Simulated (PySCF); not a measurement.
# C4H3N3O: runs on many settings

Aim: see how C4H3N3O (`O=Cc1ccnnn1`) answers to the choice of functional, basis, grid and SCF options.

The runs use PySCF 2.14.0, with density-fitted response routines of our own; the level of theory stands in each step. All values are computed, except where a source is named. Atoms count from 0, in the outputs and in this text.

### 1 The starting structure

11 atoms, charge 0, multiplicity 1; geometry from: GFN2-xTB.

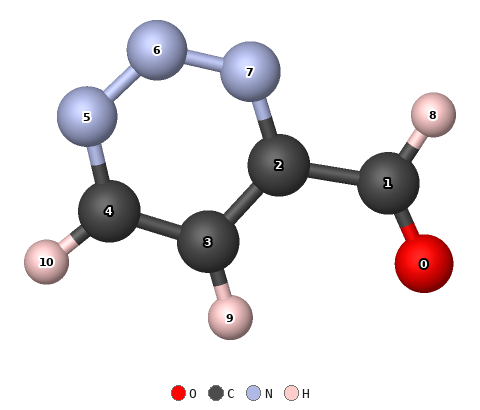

The starting geometry (oxygen red, carbon dark grey, nitrogen light blue, hydrogen pink), atoms numbered; sticks join atoms by distance.

### 2 TDDFT and polarisability: CAM-B3LYP/aug-pcSseg-1

Job settings and geometry (Å):

```
{"job": {"kind": "uv", "xc": "CAM-B3LYP", "basis": "aug-pcSseg-1", "nstates": 3, "ntriplets": 5, "tda": false, "scf": {"conv": 1e-11}}, "charge": 0, "multiplicity": 1}
O      2.448386    -1.238962     0.066073
C      2.010651    -0.127565    -0.044007
C      0.559490     0.192679    -0.039071
C     -0.421720    -0.789336     0.097425
C     -1.725642    -0.309961     0.080118
N     -1.975674     0.984658    -0.057258
N     -1.009627     1.832505    -0.178082
N      0.225623     1.477713    -0.172822
H      2.647371     0.765209    -0.160116
H     -0.164143    -1.830901     0.206974
H     -2.589290    -0.953369     0.174800
```

Method: TDDFT CAM-B3LYP/aug-pcSseg-1, vertical, gas phase, core orbitals frozen in the response.

Run with:

```
$ OMP_NUM_THREADS=1 python probes_run.py task.json out
```

The driver reads the jobs from task.json and runs them one after another.

Output:

```text
final grid: 105136 points
cycle   1  E = -393.2641613007  dE =  1.869e+00  |g| = 8.709e-01  |ddm| = 9.545e+00
cycle   2  E = -393.0129849724  dE =  2.512e-01  |g| = 1.482e+00  |ddm| = 4.943e+00
cycle   3  E = -393.4181184042  dE = -4.051e-01  |g| = 1.067e-01  |ddm| = 3.112e+00
cycle   4  E = -393.4197378887  dE = -1.619e-03  |g| = 6.228e-02  |ddm| = 7.323e-01
cycle   5  E = -393.4204812619  dE = -7.434e-04  |g| = 2.214e-02  |ddm| = 1.764e-01
cycle   6  E = -393.4205777118  dE = -9.645e-05  |g| = 6.066e-03  |ddm| = 5.653e-02
cycle   7  E = -393.4205855533  dE = -7.842e-06  |g| = 2.381e-03  |ddm| = 2.463e-02
cycle   8  E = -393.4205868495  dE = -1.296e-06  |g| = 8.370e-04  |ddm| = 7.183e-03
cycle   9  E = -393.4205870293  dE = -1.798e-07  |g| = 1.988e-04  |ddm| = 3.021e-03
cycle  10  E = -393.4205870407  dE = -1.141e-08  |g| = 8.932e-05  |ddm| = 1.041e-03
cycle  11  E = -393.4205870435  dE = -2.802e-09  |g| = 2.792e-05  |ddm| = 3.117e-04
cycle  12  E = -393.4205870438  dE = -3.555e-10  |g| = 1.003e-05  |ddm| = 1.274e-04
cycle  13  E = -393.4205870439  dE = -6.412e-11  |g| = 3.604e-06  |ddm| = 3.792e-05
cycle  14  E = -393.4205870439  dE = -1.023e-11  |g| = 2.292e-06  |ddm| = 2.389e-05
cycle  15  E = -393.4205870439  dE =  9.095e-13  |g| = 1.319e-06  |ddm| = 8.167e-06
converged SCF energy = -393.4205870439

Static polarisability (au): isotropic 67.874, principal 40.730 73.212 89.681

Singlet excitations
state   eV       nm        f      main configurations
  1   3.3140    374.1   0.00086   H->L 0.89
  2   3.6081    343.6   0.00004   H-1->L 0.71, H-2->L 0.15
  3   3.8239    324.2   0.00461   H->L+1 0.94

Triplet excitations (Tamm-Dancoff, eV): 2.6789 3.0465 3.1721 3.6457 4.0695
```

It took 42 s on 1 thread of Arm Neoverse V1, shared host; peak memory 1 GiB.

Frontier orbitals and where they lie:

| orbital | eV | atoms |
| --- | --- | --- |
| HOMO−3 | -11.00 | C3 29 %, C2 18 %, N6 17 % |
| HOMO−2 | -10.25 | O0 42 %, N5 21 %, N7 10 % |
| HOMO−1 | -9.79 | N7 28 %, O0 20 %, N5 16 % |
| HOMO | -9.12 | N6 44 %, N5 22 %, N7 17 % |
| LUMO | -2.13 | O0 17 %, C1 17 %, C2 16 % |
| LUMO+1 | -1.15 | N7 23 %, N6 21 %, C4 20 % |
| LUMO+2 | 0.07 | H10 41 %, H9 32 %, C4 8 % |

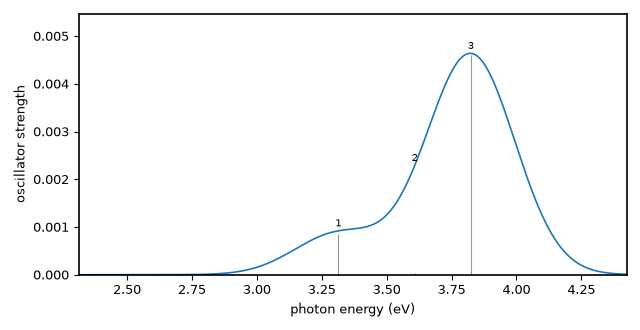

Absorption spectrum from the 3 singlet states computed; above the last one it falls off for lack of states. Lines are broadened to a width of 0.40 eV (Gaussian).

Further results of this job:

| property | computed |
| --- | --- |
| dipole moment (D) | 2.75 |
| polarisability (Å³) | 10.06 |
| HOMO–LUMO gap (eV) | 6.99 |
| −ε(HOMO) (eV) | 9.12 |

### 3 Spin-spin couplings: PBE0/def2-SVPD

Job settings and geometry (Å):

```
{"job": {"kind": "j", "xc": "PBE0", "basis": "def2-SVPD", "scf": {"max_cycle": 97}}, "charge": 0, "multiplicity": 1}
O      2.374934    -1.201793     0.064091
C      1.950331    -0.123738    -0.042687
C      0.542705     0.186899    -0.037899
C     -0.409068    -0.765656     0.094502
C     -1.673873    -0.300662     0.077714
N     -1.916404     0.955118    -0.055540
N     -0.979338     1.777530    -0.172740
N      0.218854     1.433382    -0.167637
H      2.567950     0.742253    -0.155313
H     -0.159219    -1.775974     0.200765
H     -2.511611    -0.924768     0.169556
```

With the program's defaults for keys left out, this is: PBE0/def2-SVPD indirect spin-spin coupling, non-relativistic, gas phase.

Output:

```text
final grid: 105136 points
cycle   1  E = -392.7704028553  dE =  2.222e+00  |g| = 7.299e-01  |ddm| = 7.479e+00
cycle   2  E = -392.4658804385  dE =  3.045e-01  |g| = 1.435e+00  |ddm| = 4.133e+00
cycle   3  E = -392.8767552230  dE = -4.109e-01  |g| = 1.091e-01  |ddm| = 2.745e+00
cycle   4  E = -392.8783873889  dE = -1.632e-03  |g| = 6.803e-02  |ddm| = 5.271e-01
cycle   5  E = -392.8793210158  dE = -9.336e-04  |g| = 2.100e-02  |ddm| = 1.856e-01
cycle   6  E = -392.8794079328  dE = -8.692e-05  |g| = 7.394e-03  |ddm| = 6.263e-02
cycle   7  E = -392.8794192072  dE = -1.127e-05  |g| = 1.290e-03  |ddm| = 1.900e-02
cycle   8  E = -392.8794195267  dE = -3.194e-07  |g| = 4.755e-04  |ddm| = 3.952e-03
cycle   9  E = -392.8794195764  dE = -4.973e-08  |g| = 1.055e-04  |ddm| = 1.231e-03
cycle  10  E = -392.8794195784  dE = -2.013e-09  |g| = 5.570e-05  |ddm| = 4.239e-04
cycle  11  E = -392.8794195791  dE = -6.665e-10  |g| = 1.865e-05  |ddm| = 1.811e-04
converged SCF energy = -392.8794195791

Indirect spin-spin couplings (Hz)
  i      j    bonds     total        FC       PSO       DSO        SD
  0 O    1 C    1    -11.525   -30.397    18.940    -0.068         -
  0 O    2 C    2     -7.128    -5.455    -1.692     0.019         -
  0 O    3 C    3     -4.562    -3.606    -0.950    -0.006         -
  0 O    4 C    4      0.999     0.768     0.197     0.034         -
  0 O    5 N    5      0.807     0.874    -0.374    -0.018     0.324
  0 O    6 N    4     -0.955    -0.577    -0.070    -0.022    -0.286
  0 O    7 N    3      3.563     2.500     0.405    -0.022     0.681
  0 O    8 H    2     -3.596    -7.232     3.184     0.452         -
  1 C    2 C    1    138.958   140.174    -1.591     0.375         -
  1 C    3 C    2      3.982     3.377     0.584     0.021         -
  1 C    4 C    3      3.486     3.527     0.023    -0.065         -
  1 C    5 N    4      1.897     1.326     0.280     0.031     0.260
  1 C    6 N    3     -4.899    -4.879     0.024     0.032    -0.076
  1 C    7 N    2    -21.571   -21.579    -0.020    -0.026     0.054
  1 C    8 H    1    212.989   213.092    -1.377     1.274         -
  1 C    9 H    3      3.142     3.165    -0.040     0.017         -
  1 C   10 H    4      1.555     1.704     0.194    -0.342         -
  2 C    3 C    1    130.030   136.666    -6.984     0.348         -
  2 C    4 C    2     -7.446    -8.424     0.939     0.038         -
  2 C    5 N    3    -17.836   -15.016    -1.391     0.003    -1.432
  2 C    6 N    2      7.259     7.526    -0.538     0.017     0.254
  2 C    7 N    1    -21.050   -26.793     6.104    -0.140    -0.222
  2 C    8 H    2     21.316    21.592    -0.290     0.013         -
  2 C    9 H    2     -5.163    -3.660    -1.336    -0.167         -
  2 C   10 H    3      5.342     5.413     0.437    -0.508         -
  3 C    4 C    1    129.927   136.318    -6.684     0.293         -
  3 C    5 N    2      1.732     3.149    -1.486     0.013     0.056
  3 C    6 N    3    -19.833   -16.922    -1.290     0.012    -1.633
  3 C    7 N    2      3.751     3.764    -0.409     0.009     0.388
  3 C    8 H    3      2.792     2.800     0.467    -0.475         -
  3 C    9 H    1    217.239   217.050    -0.961     1.150         -
  3 C   10 H    2      3.679     4.853    -0.805    -0.368         -
  4 C    5 N    1    -17.065   -22.711     6.075    -0.113    -0.316
  4 C    6 N    2      8.530     8.880    -0.651     0.029     0.272
  4 C    7 N    3    -17.915   -15.174    -1.330     0.011    -1.421
  4 C    8 H    4      0.732     0.825     0.280    -0.374         -
  4 C    9 H    2     -2.905    -1.519    -1.054    -0.332         -
  4 C   10 H    1    227.517   227.376    -1.007     1.147         -
  5 N    6 N    1    -21.008   -14.740    -5.801     0.049    -0.516
  5 N    7 N    2     -1.124    -1.428     0.425    -0.016    -0.105
  5 N    9 H    3     -1.411    -1.302    -0.387     0.240     0.039
  5 N   10 H    2     -9.931   -11.472     1.454     0.119    -0.031
  6 N    7 N    1    -19.341   -13.465    -5.569     0.050    -0.356
  6 N    8 H    4      0.388     0.172     0.098     0.119    -0.000
  6 N    9 H    4     -1.080    -0.903    -0.470     0.229     0.064
  6 N   10 H    3     -4.862    -5.104    -0.086     0.290     0.037
  7 N    8 H    3      0.195     0.098     0.269    -0.133    -0.039
  7 N    9 H    3     -1.043    -1.113    -0.199     0.236     0.032
  7 N   10 H    4      1.124     1.227    -0.397     0.240     0.053
  8 H    9 H    4     -0.466     0.108     1.407    -1.981         -
  8 H   10 H    5      0.238     0.688     1.128    -1.577         -
  9 H   10 H    3      4.944     5.164     0.429    -0.649         -
```

Wall time 34 s (1 thread of Arm Neoverse V1, shared host); peak memory 0.9 GiB.

All coordinates were scaled by 0.97, so these values belong to a distorted geometry and are kept out of the summary.

### 4 Shielding tensors: PBE0/6-31++G** in chloroform

Job settings and geometry (Å):

```
{"job": {"kind": "nmr", "xc": "PBE0", "basis": "6-31++G**", "solvent": "chloroform", "pop": false}, "charge": 0, "multiplicity": 1}
O      2.448386    -1.238962     0.066073
C      2.010651    -0.127565    -0.044007
C      0.559490     0.192679    -0.039071
C     -0.421720    -0.789336     0.097425
C     -1.725642    -0.309961     0.080118
N     -1.975674     0.984658    -0.057258
N     -1.009627     1.832505    -0.178082
N      0.225623     1.477713    -0.172822
H      2.647371     0.765209    -0.160116
H     -0.164143    -1.830901     0.206974
H     -2.589290    -0.953369     0.174800
```

Level: GIAO PBE0/6-31++G** NMR shielding, non-relativistic, IEF-PCM chloroform.

Output:

```text
coarse grid: 10480 points
cycle   1  E = -393.1593074296  dE =  1.702e+00  |g| = 7.216e-01  |ddm| = 7.492e+00
cycle   2  E = -392.8453047237  dE =  3.140e-01  |g| = 1.439e+00  |ddm| = 4.625e+00
cycle   3  E = -393.2659207507  dE = -4.206e-01  |g| = 9.350e-02  |ddm| = 3.307e+00
cycle   4  E = -393.2668605924  dE = -9.398e-04  |g| = 6.549e-02  |ddm| = 5.876e-01
cycle   5  E = -393.2677614828  dE = -9.009e-04  |g| = 1.798e-02  |ddm| = 1.397e-01
cycle   6  E = -393.2678276595  dE = -6.618e-05  |g| = 5.307e-03  |ddm| = 8.972e-02
cycle   7  E = -393.2678335114  dE = -5.852e-06  |g| = 1.437e-03  |ddm| = 1.291e-02
final grid: 105136 points
cycle   8  E = -393.1996855355  dE = -1.592e-05  |g| = 1.073e-02  |ddm| = 1.454e-01
cycle   9  E = -393.1996319949  dE =  5.354e-05  |g| = 1.987e-02  |ddm| = 5.681e-02
cycle  10  E = -393.1997098623  dE = -7.787e-05  |g| = 1.745e-03  |ddm| = 3.089e-02
cycle  11  E = -393.1997105347  dE = -6.723e-07  |g| = 3.726e-04  |ddm| = 5.635e-03
cycle  12  E = -393.1997105645  dE = -2.982e-08  |g| = 1.526e-04  |ddm| = 8.621e-04
cycle  13  E = -393.1997105698  dE = -5.272e-09  |g| = 4.749e-05  |ddm| = 7.281e-04
cycle  14  E = -393.1997105702  dE = -4.809e-10  |g| = 1.245e-05  |ddm| = 1.141e-04
converged SCF energy = -393.1997105702

GIAO shielding tensors (ppm)
atom      isotropic    diamagn.    paramagn.     s11        s22        s33       span
  0 O     -279.577     390.056    -669.633   -879.714   -368.057    409.041   1288.755
  1 C        5.637     255.958    -250.321    -70.232    -12.920    100.062    170.294
  2 C       50.900     253.693    -202.792    -68.840     54.228    167.313    236.152
  3 C       82.700     263.816    -181.117    -19.517     60.670    206.945    226.462
  4 C       49.141     257.384    -208.243    -75.524     52.381    170.567    246.091
  5 N     -133.428     317.167    -450.595   -476.912   -180.797    257.424    734.336
  6 N     -192.399     322.243    -514.642   -593.676   -197.120    213.599    807.275
  7 N     -122.491     326.528    -449.020   -459.393   -156.855    248.774    708.168
  8 H       21.085      28.274      -7.189     19.682     21.616     21.957      2.275
  9 H       23.384      29.648      -6.264     19.865     22.528     27.759      7.894
 10 H       21.856      28.129      -6.273     18.694     19.002     27.873      9.179
```

Run time: 15 s. Hardware: 1 thread of Arm Neoverse V1, shared host; peak memory 0.9 GiB.

No reference compound was run at this level, so shieldings alone are listed.

```csv
atoms,environment,σ (ppm)
C1,aldehyde carbonyl carbon,5.6
C4,aromatic CH next to a ring nitrogen,49.1
C2,substituted aromatic carbon next to a ring nitrogen,50.9
C3,aromatic CH,82.7
H8,hydrogen on an aldehyde carbonyl carbon,21.08
H10,hydrogen on an aromatic CH next to a ring nitrogen,21.86
H9,hydrogen on an aromatic CH,23.38
O0,aldehyde oxygen,-279.6
N6,pyridine-type ring nitrogen,-192.4
N5,pyridine-type ring nitrogen,-133.4
N7,pyridine-type ring nitrogen,-122.5
```

Ring of atoms C2, C3, C4, N5, N6, N7: NICS(0) -4.4, NICS(1) -11.0, NICS(1)zz -28.2 ppm (means of both faces).

[end of part 1 of 2]
